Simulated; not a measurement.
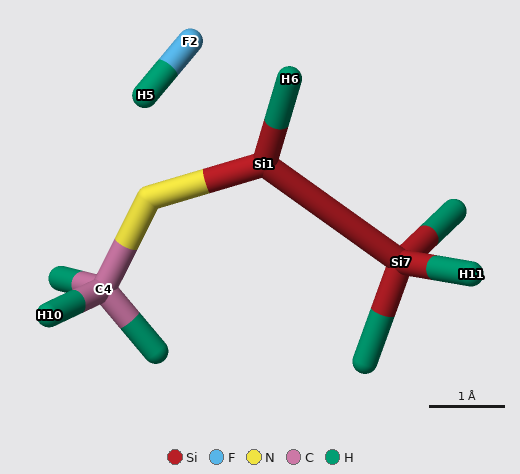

*The starting structure (stick view, seen at a tilt; atoms are numbered from 1 in the order of the input).*

**Molecular dynamics, with input and output: CH$_{8}$FNSi$_{2}$ (part 1 of 4)**

- system: CH$_{8}$FNSi$_{2}$
- method: UKS PBE0/def2-SVP

It belongs to a series of runs on one base structure; here: dynamics from the highest image of the converged band. Figures and captions count atoms from 1; the log counts them from 0 in places.

### The input
```yaml
crystal:
  periodic: [false, false, false]
  atoms:
    - { symbol: Si, position_ang: [-0.831358, 0.565351, 0.317087] }
    - { symbol: F, position_ang: [-2.448624, -0.815819, -0.582334] }
    - { symbol: "N", position_ang: [-0.44308, -0.946568, 0.777432] }
    - { symbol: C, position_ang: [0.770955, -1.703265, 0.745426] }
    - { symbol: H, position_ang: [-1.775082, -1.25833, 0.027833] }
    - { symbol: H, position_ang: [-2.014353, 1.25468, 0.892346] }
    - { symbol: Si, position_ang: [0.622819, 1.961664, -0.905828] }
    - { symbol: H, position_ang: [0.661045, -2.596399, 0.104294] }
    - { symbol: H, position_ang: [1.654311, -1.146519, 0.376121] }
    - { symbol: H, position_ang: [1.027311, -2.081268, 1.751949] }
    - { symbol: H, position_ang: [0.757835, 3.280975, -0.215156] }
    - { symbol: H, position_ang: [1.959876, 1.306787, -1.016456] }
    - { symbol: H, position_ang: [0.058248, 2.178811, -2.272614] }
magnetization:
  spin_polarized: true
basis:
  gaussian: { orbitals: def2-SVP }
hamiltonian:
  xc: pbe0
md:
  timestep: 0.5
  n_steps: 200
  ensemble: nve
  temperature: 300.0
  initial_velocities: maxwell_boltzmann
  seed: 9787
```

Launched with:
```bash
dft run input.yaml --threads 4 --pin off --max-ram 5120MiB --backend cpu --events-out ev --progress --plain --runs-dir out
```

### Log
```
Engine: dft, aarch64-unknown-linux-gnu
Functional definition: PBE0
  parameter a = 0.25
  parameter kappa = 0.804
  parameter beta = 0.06672455060314922
  exchange = (1 - a)*pbe_x(kappa = kappa, mu = beta*pi^2/3) + a*exact_x
  correlation = pbe_c(beta = beta)
1257 factors; integrals over basis functions are off by at most 2.9e-4 eV
mean field evaluation 1: about -21098.7039 eV, gradient 4.2e1 eV
mean field evaluation 2: about -21057.3860 eV, gradient 9.1e1 eV
mean field evaluation 4: about -21106.5362 eV, gradient 7.3e0 eV
mean field evaluation 8: about -21106.7226 eV, gradient 5.7e-1 eV
mean field evaluation 16: about -21106.7242 eV, gradient 8.5e-5 eV
mean field -21106.72419801 eV, -775.6578076253 hartree, gradient 8.5e-5 eV, S^2 0.000000; 0 other end points of the search recorded, 0 dependent functions left out
the calculation of the forces begins
reference -21106.72422691 eV, -775.6578086875 hartree; 29, 29 occupied and 89, 89 virtual orbitals, 1257 factors
md step     0: t =     0.00 fs  T =   300.0 K  F+E_penalty+E_count = -21106.72419801 eV  E_kin = 0.426558 eV  conserved = -21106.29764001 eV  (31 SCF iters)
these checks for a lower state are left out or cut short: starts, cluster_reference, orbital_swaps, neighbouring_geometries, increment
1257 factors; integrals over basis functions are off by at most 2.9e-4 eV
mean field -21106.71849964 eV, -775.6575982141 hartree, gradient 6.1e-5 eV, S^2 0.000000; 0 other end points of the search recorded, 0 dependent functions left out
the calculation of the forces begins
reference -21106.71852853 eV, -775.6575992758 hartree; 29, 29 occupied and 89, 89 virtual orbitals, 1257 factors
md step     1: t =     0.50 fs  T =   296.0 K  F+E_penalty+E_count = -21106.71849964 eV  E_kin = 0.420934 eV  conserved = -21106.29756608 eV  (32 SCF iters)
[... from here on the SCF iterations and repeated set-up lines of each step are left out, up to the last step ...]
md step     2: t =     1.00 fs  T =   285.5 K  F+E_penalty+E_count = -21106.70338392 eV  E_kin = 0.405994 eV  conserved = -21106.29739037 eV  (30 SCF iters)
md step     3: t =     1.50 fs  T =   270.4 K  F+E_penalty+E_count = -21106.68159886 eV  E_kin = 0.384437 eV  conserved = -21106.29716141 eV  (29 SCF iters)
md step     4: t =     2.00 fs  T =   253.1 K  F+E_penalty+E_count = -21106.65675891 eV  E_kin = 0.359828 eV  conserved = -21106.29693045 eV  (30 SCF iters)
md step     5: t =     2.50 fs  T =   236.2 K  F+E_penalty+E_count = -21106.63253635 eV  E_kin = 0.335797 eV  conserved = -21106.29673957 eV  (29 SCF iters)
md step     6: t =     3.00 fs  T =   221.8 K  F+E_penalty+E_count = -21106.61197041 eV  E_kin = 0.315350 eV  conserved = -21106.29662025 eV  (29 SCF iters)
md step     7: t =     3.50 fs  T =   211.3 K  F+E_penalty+E_count = -21106.59696204 eV  E_kin = 0.300373 eV  conserved = -21106.29658866 eV  (28 SCF iters)
md step     8: t =     4.00 fs  T =   204.9 K  F+E_penalty+E_count = -21106.58800935 eV  E_kin = 0.291364 eV  conserved = -21106.29664557 eV  (28 SCF iters)
md step     9: t =     4.50 fs  T =   202.2 K  F+E_penalty+E_count = -21106.58420681 eV  E_kin = 0.287433 eV  conserved = -21106.29677397 eV  (29 SCF iters)
md step    10: t =     5.00 fs  T =   201.6 K  F+E_penalty+E_count = -21106.58352832 eV  E_kin = 0.286588 eV  conserved = -21106.29694018 eV  (30 SCF iters)
md step    11: t =     5.50 fs  T =   201.3 K  F+E_penalty+E_count = -21106.58337679 eV  E_kin = 0.286280 eV  conserved = -21106.29709663 eV  (30 SCF iters)
md step    12: t =     6.00 fs  T =   199.8 K  F+E_penalty+E_count = -21106.58133318 eV  E_kin = 0.284140 eV  conserved = -21106.29719321 eV  (30 SCF iters)
md step    13: t =     6.50 fs  T =   196.0 K  F+E_penalty+E_count = -21106.57593740 eV  E_kin = 0.278745 eV  conserved = -21106.29719242 eV  (29 SCF iters)
md step    14: t =     7.00 fs  T =   190.0 K  F+E_penalty+E_count = -21106.56724638 eV  E_kin = 0.270155 eV  conserved = -21106.29709106 eV  (30 SCF iters)
md step    15: t =     7.50 fs  T =   182.8 K  F+E_penalty+E_count = -21106.55686815 eV  E_kin = 0.259940 eV  conserved = -21106.29692859 eV  (29 SCF iters)
md step    16: t =     8.00 fs  T =   176.2 K  F+E_penalty+E_count = -21106.54733101 eV  E_kin = 0.250554 eV  conserved = -21106.29677728 eV  (30 SCF iters)
md step    17: t =     8.50 fs  T =   171.8 K  F+E_penalty+E_count = -21106.54097053 eV  E_kin = 0.244262 eV  conserved = -21106.29670862 eV  (29 SCF iters)
md step    18: t =     9.00 fs  T =   170.3 K  F+E_penalty+E_count = -21106.53886375 eV  E_kin = 0.242114 eV  conserved = -21106.29674947 eV  (28 SCF iters)
md step    19: t =     9.50 fs  T =   171.3 K  F+E_penalty+E_count = -21106.54041066 eV  E_kin = 0.243540 eV  conserved = -21106.29687034 eV  (30 SCF iters)
md step    20: t =    10.00 fs  T =   173.5 K  F+E_penalty+E_count = -21106.54376661 eV  E_kin = 0.246759 eV  conserved = -21106.29700730 eV  (29 SCF iters)
md step    21: t =    10.50 fs  T =   175.6 K  F+E_penalty+E_count = -21106.54680588 eV  E_kin = 0.249706 eV  conserved = -21106.29709971 eV  (33 SCF iters)
md step    22: t =    11.00 fs  T =   176.5 K  F+E_penalty+E_count = -21106.54803775 eV  E_kin = 0.250916 eV  conserved = -21106.29712190 eV  (29 SCF iters)
md step    23: t =    11.50 fs  T =   175.8 K  F+E_penalty+E_count = -21106.54703612 eV  E_kin = 0.249953 eV  conserved = -21106.29708326 eV  (29 SCF iters)
md step    24: t =    12.00 fs  T =   173.9 K  F+E_penalty+E_count = -21106.54432964 eV  E_kin = 0.247316 eV  conserved = -21106.29701389 eV  (29 SCF iters)
md step    25: t =    12.50 fs  T =   171.6 K  F+E_penalty+E_count = -21106.54095859 eV  E_kin = 0.244013 eV  conserved = -21106.29694594 eV  (29 SCF iters)
md step    26: t =    13.00 fs  T =   169.5 K  F+E_penalty+E_count = -21106.53797558 eV  E_kin = 0.241072 eV  conserved = -21106.29690334 eV  (29 SCF iters)
md step    27: t =    13.50 fs  T =   168.2 K  F+E_penalty+E_count = -21106.53607346 eV  E_kin = 0.239178 eV  conserved = -21106.29689522 eV  (29 SCF iters)
md step    28: t =    14.00 fs  T =   167.7 K  F+E_penalty+E_count = -21106.53541699 eV  E_kin = 0.238497 eV  conserved = -21106.29691979 eV  (29 SCF iters)
md step    29: t =    14.50 fs  T =   167.9 K  F+E_penalty+E_count = -21106.53564862 eV  E_kin = 0.238679 eV  conserved = -21106.29696959 eV  (29 SCF iters)
md step    30: t =    15.00 fs  T =   168.1 K  F+E_penalty+E_count = -21106.53600218 eV  E_kin = 0.238968 eV  conserved = -21106.29703385 eV  (30 SCF iters)
md step    31: t =    15.50 fs  T =   167.6 K  F+E_penalty+E_count = -21106.53547047 eV  E_kin = 0.238369 eV  conserved = -21106.29710150 eV  (30 SCF iters)
md step    32: t =    16.00 fs  T =   165.9 K  F+E_penalty+E_count = -21106.53299833 eV  E_kin = 0.235839 eV  conserved = -21106.29715901 eV  (29 SCF iters)
md step    33: t =    16.50 fs  T =   162.1 K  F+E_penalty+E_count = -21106.52772391 eV  E_kin = 0.230537 eV  conserved = -21106.29718647 eV  (29 SCF iters)
md step    34: t =    17.00 fs  T =   156.2 K  F+E_penalty+E_count = -21106.51929920 eV  E_kin = 0.222140 eV  conserved = -21106.29715956 eV  (29 SCF iters)
md step    35: t =    17.50 fs  T =   148.5 K  F+E_penalty+E_count = -21106.50824854 eV  E_kin = 0.211186 eV  conserved = -21106.29706290 eV  (29 SCF iters)
md step    36: t =    18.00 fs  T =   140.2 K  F+E_penalty+E_count = -21106.49618276 eV  E_kin = 0.199277 eV  conserved = -21106.29690546 eV  (31 SCF iters)
md step    37: t =    18.50 fs  T =   132.8 K  F+E_penalty+E_count = -21106.48561721 eV  E_kin = 0.188885 eV  conserved = -21106.29673250 eV  (30 SCF iters)
md step    38: t =    19.00 fs  T =   128.5 K  F+E_penalty+E_count = -21106.47925271 eV  E_kin = 0.182640 eV  conserved = -21106.29661318 eV  (31 SCF iters)
md step    39: t =    19.50 fs  T =   128.2 K  F+E_penalty+E_count = -21106.47892815 eV  E_kin = 0.182326 eV  conserved = -21106.29660253 eV  (30 SCF iters)
md step    40: t =    20.00 fs  T =   132.3 K  F+E_penalty+E_count = -21106.48478725 eV  E_kin = 0.188078 eV  conserved = -21106.29670898 eV  (30 SCF iters)
md step    41: t =    20.50 fs  T =   139.4 K  F+E_penalty+E_count = -21106.49515660 eV  E_kin = 0.198269 eV  conserved = -21106.29688802 eV  (30 SCF iters)
md step    42: t =    21.00 fs  T =   147.8 K  F+E_penalty+E_count = -21106.50721454 eV  E_kin = 0.210143 eV  conserved = -21106.29707105 eV  (30 SCF iters)
md step    43: t =    21.50 fs  T =   155.3 K  F+E_penalty+E_count = -21106.51804104 eV  E_kin = 0.220840 eV  conserved = -21106.29720084 eV  (30 SCF iters)
md step    44: t =    22.00 fs  T =   160.5 K  F+E_penalty+E_count = -21106.52550722 eV  E_kin = 0.228254 eV  conserved = -21106.29725291 eV  (34 SCF iters)
md step    45: t =    22.50 fs  T =   162.8 K  F+E_penalty+E_count = -21106.52868535 eV  E_kin = 0.231451 eV  conserved = -21106.29723420 eV  (31 SCF iters)
md step    46: t =    23.00 fs  T =   162.2 K  F+E_penalty+E_count = -21106.52778570 eV  E_kin = 0.230619 eV  conserved = -21106.29716677 eV  (31 SCF iters)
md step    47: t =    23.50 fs  T =   159.5 K  F+E_penalty+E_count = -21106.52382382 eV  E_kin = 0.226748 eV  conserved = -21106.29707611 eV  (30 SCF iters)
md step    48: t =    24.00 fs  T =   155.6 K  F+E_penalty+E_count = -21106.51821607 eV  E_kin = 0.221231 eV  conserved = -21106.29698485 eV  (32 SCF iters)
md step    49: t =    24.50 fs  T =   151.6 K  F+E_penalty+E_count = -21106.51242253 eV  E_kin = 0.215514 eV  conserved = -21106.29690819 eV  (32 SCF iters)
md step    50: t =    25.00 fs  T =   148.3 K  F+E_penalty+E_count = -21106.50768745 eV  E_kin = 0.210831 eV  conserved = -21106.29685633 eV  (31 SCF iters)
md step    51: t =    25.50 fs  T =   146.3 K  F+E_penalty+E_count = -21106.50486758 eV  E_kin = 0.208034 eV  conserved = -21106.29683386 eV  (32 SCF iters)
md step    52: t =    26.00 fs  T =   145.9 K  F+E_penalty+E_count = -21106.50434029 eV  E_kin = 0.207497 eV  conserved = -21106.29684310 eV  (31 SCF iters)
md step    53: t =    26.50 fs  T =   147.1 K  F+E_penalty+E_count = -21106.50597243 eV  E_kin = 0.209090 eV  conserved = -21106.29688251 eV  (32 SCF iters)
md step    54: t =    27.00 fs  T =   149.3 K  F+E_penalty+E_count = -21106.50916008 eV  E_kin = 0.212217 eV  conserved = -21106.29694281 eV  (31 SCF iters)
md step    55: t =    27.50 fs  T =   151.9 K  F+E_penalty+E_count = -21106.51297391 eV  E_kin = 0.215965 eV  conserved = -21106.29700855 eV  (32 SCF iters)
md step    56: t =    28.00 fs  T =   154.3 K  F+E_penalty+E_count = -21106.51642119 eV  E_kin = 0.219365 eV  conserved = -21106.29705598 eV  (32 SCF iters)
md step    57: t =    28.50 fs  T =   155.9 K  F+E_penalty+E_count = -21106.51879972 eV  E_kin = 0.221735 eV  conserved = -21106.29706507 eV  (30 SCF iters)
md step    58: t =    29.00 fs  T =   156.8 K  F+E_penalty+E_count = -21106.51998483 eV  E_kin = 0.222951 eV  conserved = -21106.29703344 eV  (32 SCF iters)
md step    59: t =    29.50 fs  T =   157.2 K  F+E_penalty+E_count = -21106.52044525 eV  E_kin = 0.223461 eV  conserved = -21106.29698435 eV  (31 SCF iters)
md step    60: t =    30.00 fs  T =   157.5 K  F+E_penalty+E_count = -21106.52089156 eV  E_kin = 0.223937 eV  conserved = -21106.29695439 eV  (31 SCF iters)
md step    61: t =    30.50 fs  T =   158.1 K  F+E_penalty+E_count = -21106.52173506 eV  E_kin = 0.224766 eV  conserved = -21106.29696866 eV  (32 SCF iters)
md step    62: t =    31.00 fs  T =   158.7 K  F+E_penalty+E_count = -21106.52272625 eV  E_kin = 0.225705 eV  conserved = -21106.29702170 eV  (32 SCF iters)
md step    63: t =    31.50 fs  T =   158.9 K  F+E_penalty+E_count = -21106.52304567 eV  E_kin = 0.225965 eV  conserved = -21106.29708048 eV  (31 SCF iters)
md step    64: t =    32.00 fs  T =   158.0 K  F+E_penalty+E_count = -21106.52178821 eV  E_kin = 0.224680 eV  conserved = -21106.29710849 eV  (32 SCF iters)
md step    65: t =    32.50 fs  T =   155.7 K  F+E_penalty+E_count = -21106.51850402 eV  E_kin = 0.221415 eV  conserved = -21106.29708873 eV  (31 SCF iters)
md step    66: t =    33.00 fs  T =   152.2 K  F+E_penalty+E_count = -21106.51347071 eV  E_kin = 0.216442 eV  conserved = -21106.29702828 eV  (43 SCF iters)
md step    67: t =    33.50 fs  T =   148.2 K  F+E_penalty+E_count = -21106.50760082 eV  E_kin = 0.210651 eV  conserved = -21106.29694995 eV  (32 SCF iters)
md step    68: t =    34.00 fs  T =   144.3 K  F+E_penalty+E_count = -21106.50209803 eV  E_kin = 0.205218 eV  conserved = -21106.29688018 eV  (30 SCF iters)
md step    69: t =    34.50 fs  T =   141.5 K  F+E_penalty+E_count = -21106.49804919 eV  E_kin = 0.201209 eV  conserved = -21106.29683972 eV  (31 SCF iters)
md step    70: t =    35.00 fs  T =   140.1 K  F+E_penalty+E_count = -21106.49610004 eV  E_kin = 0.199261 eV  conserved = -21106.29683918 eV  (32 SCF iters)
md step    71: t =    35.50 fs  T =   140.2 K  F+E_penalty+E_count = -21106.49628581 eV  E_kin = 0.199408 eV  conserved = -21106.29687751 eV  (31 SCF iters)
md step    72: t =    36.00 fs  T =   141.4 K  F+E_penalty+E_count = -21106.49803397 eV  E_kin = 0.201089 eV  conserved = -21106.29694515 eV  (30 SCF iters)
md step    73: t =    36.50 fs  T =   143.0 K  F+E_penalty+E_count = -21106.50031264 eV  E_kin = 0.203286 eV  conserved = -21106.29702685 eV  (32 SCF iters)
md step    74: t =    37.00 fs  T =   144.0 K  F+E_penalty+E_count = -21106.50187432 eV  E_kin = 0.204769 eV  conserved = -21106.29710517 eV  (30 SCF iters)
md step    75: t =    37.50 fs  T =   143.7 K  F+E_penalty+E_count = -21106.50152569 eV  E_kin = 0.204358 eV  conserved = -21106.29716726 eV  (30 SCF iters)
md step    76: t =    38.00 fs  T =   141.5 K  F+E_penalty+E_count = -21106.49834842 eV  E_kin = 0.201146 eV  conserved = -21106.29720249 eV  (31 SCF iters)
md step    77: t =    38.50 fs  T =   136.9 K  F+E_penalty+E_count = -21106.49186764 eV  E_kin = 0.194666 eV  conserved = -21106.29720188 eV  (31 SCF iters)
md step    78: t =    39.00 fs  T =   130.1 K  F+E_penalty+E_count = -21106.48219700 eV  E_kin = 0.185042 eV  conserved = -21106.29715519 eV  (31 SCF iters)
md step    79: t =    39.50 fs  T =   121.8 K  F+E_penalty+E_count = -21106.47017811 eV  E_kin = 0.173120 eV  conserved = -21106.29705860 eV  (30 SCF iters)
md step    80: t =    40.00 fs  T =   112.9 K  F+E_penalty+E_count = -21106.45740456 eV  E_kin = 0.160477 eV  conserved = -21106.29692788 eV  (31 SCF iters)
md step    81: t =    40.50 fs  T =   104.9 K  F+E_penalty+E_count = -21106.44594899 eV  E_kin = 0.149146 eV  conserved = -21106.29680309 eV  (30 SCF iters)
md step    82: t =    41.00 fs  T =    99.2 K  F+E_penalty+E_count = -21106.43774819 eV  E_kin = 0.141018 eV  conserved = -21106.29673067 eV  (31 SCF iters)
md step    83: t =    41.50 fs  T =    96.5 K  F+E_penalty+E_count = -21106.43390530 eV  E_kin = 0.137170 eV  conserved = -21106.29673578 eV  (30 SCF iters)
md step    84: t =    42.00 fs  T =    96.7 K  F+E_penalty+E_count = -21106.43431899 eV  E_kin = 0.137512 eV  conserved = -21106.29680665 eV  (30 SCF iters)
md step    85: t =    42.50 fs  T =    99.1 K  F+E_penalty+E_count = -21106.43785864 eV  E_kin = 0.140953 eV  conserved = -21106.29690611 eV  (30 SCF iters)
md step    86: t =    43.00 fs  T =   102.6 K  F+E_penalty+E_count = -21106.44292183 eV  E_kin = 0.145925 eV  conserved = -21106.29699673 eV  (30 SCF iters)
md step    87: t =    43.50 fs  T =   106.2 K  F+E_penalty+E_count = -21106.44800514 eV  E_kin = 0.150944 eV  conserved = -21106.29706077 eV  (30 SCF iters)
md step    88: t =    44.00 fs  T =   109.0 K  F+E_penalty+E_count = -21106.45201165 eV  E_kin = 0.154914 eV  conserved = -21106.29709725 eV  (31 SCF iters)
md step    89: t =    44.50 fs  T =   110.5 K  F+E_penalty+E_count = -21106.45428545 eV  E_kin = 0.157171 eV  conserved = -21106.29711421 eV  (29 SCF iters)
md step    90: t =    45.00 fs  T =   110.7 K  F+E_penalty+E_count = -21106.45450633 eV  E_kin = 0.157389 eV  conserved = -21106.29711780 eV  (30 SCF iters)
md step    91: t =    45.50 fs  T =   109.4 K  F+E_penalty+E_count = -21106.45259909 eV  E_kin = 0.155491 eV  conserved = -21106.29710849 eV  (31 SCF iters)
md step    92: t =    46.00 fs  T =   106.7 K  F+E_penalty+E_count = -21106.44872399 eV  E_kin = 0.151642 eV  conserved = -21106.29708199 eV  (29 SCF iters)
md step    93: t =    46.50 fs  T =   102.9 K  F+E_penalty+E_count = -21106.44333252 eV  E_kin = 0.146298 eV  conserved = -21106.29703418 eV  (30 SCF iters)
md step    94: t =    47.00 fs  T =    98.6 K  F+E_penalty+E_count = -21106.43721544 eV  E_kin = 0.140246 eV  conserved = -21106.29696944 eV  (29 SCF iters)
md step    95: t =    47.50 fs  T =    94.6 K  F+E_penalty+E_count = -21106.43143574 eV  E_kin = 0.134535 eV  conserved = -21106.29690077 eV  (43 SCF iters)
md step    96: t =    48.00 fs  T =    91.6 K  F+E_penalty+E_count = -21106.42709199 eV  E_kin = 0.130237 eV  conserved = -21106.29685464 eV  (31 SCF iters)
md step    97: t =    48.50 fs  T =    90.1 K  F+E_penalty+E_count = -21106.42492462 eV  E_kin = 0.128070 eV  conserved = -21106.29685466 eV  (30 SCF iters)
md step    98: t =    49.00 fs  T =    90.1 K  F+E_penalty+E_count = -21106.42497168 eV  E_kin = 0.128068 eV  conserved = -21106.29690370 eV  (31 SCF iters)
md step    99: t =    49.50 fs  T =    91.1 K  F+E_penalty+E_count = -21106.42653698 eV  E_kin = 0.129562 eV  conserved = -21106.29697479 eV  (31 SCF iters)
md step   100: t =    50.00 fs  T =    92.5 K  F+E_penalty+E_count = -21106.42859321 eV  E_kin = 0.131569 eV  conserved = -21106.29702468 eV  (32 SCF iters)
md step   101: t =    50.50 fs  T =    93.8 K  F+E_penalty+E_count = -21106.43041615 eV  E_kin = 0.133392 eV  conserved = -21106.29702441 eV  (32 SCF iters)
md step   102: t =    51.00 fs  T =    95.0 K  F+E_penalty+E_count = -21106.43201277 eV  E_kin = 0.135032 eV  conserved = -21106.29698043 eV  (30 SCF iters)
md step   103: t =    51.50 fs  T =    96.4 K  F+E_penalty+E_count = -21106.43402721 eV  E_kin = 0.137098 eV  conserved = -21106.29692921 eV  (30 SCF iters)
md step   104: t =    52.00 fs  T =    98.7 K  F+E_penalty+E_count = -21106.43720691 eV  E_kin = 0.140298 eV  conserved = -21106.29690893 eV  (32 SCF iters)
```

The PBE0/def2-SVP dynamics run behind this (13 atoms in its input) took 15 min (wall time) on 4 threads of Arm Neoverse N1, with a peak memory of 0.39 GiB. The host was shared with other jobs. The program was a development build.
